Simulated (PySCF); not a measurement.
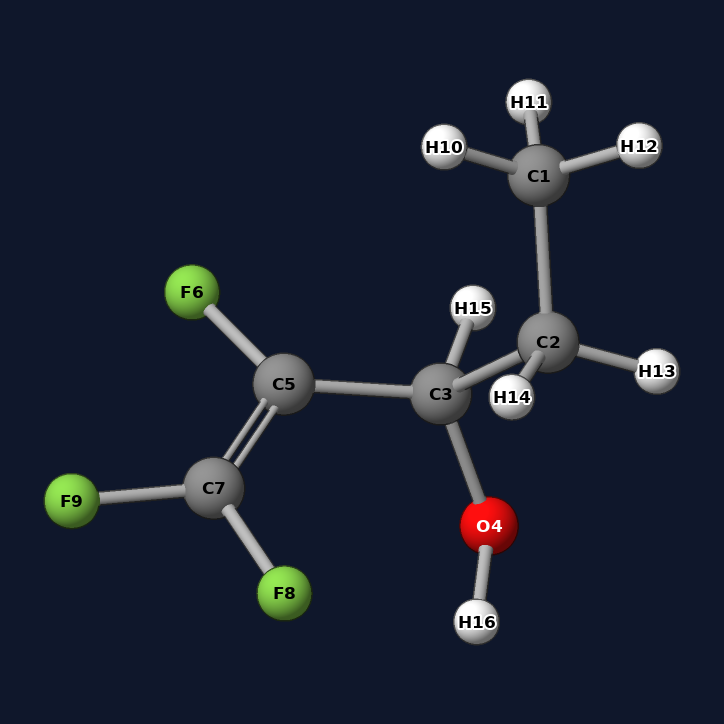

The questions are on isotropic NMR shieldings of the F atoms. Geometry: a frame of a GFN2-xTB molecular-dynamics simulation, not a minimum. Method: GIAO PBE0/pcSseg-1 NMR shielding, non-relativistic, gas phase (PySCF 2.14.0).

List the isotropic NMR shieldings of the F atoms.

```tsv
atom	σ (ppm)
F6	355.5
F8	274.9
F9	260.1
```

Run time: the PBE0/pcSseg-1 NMR shielding run behind this (16 atoms in its input) took 88 s of wall time on one thread (processor not recorded).
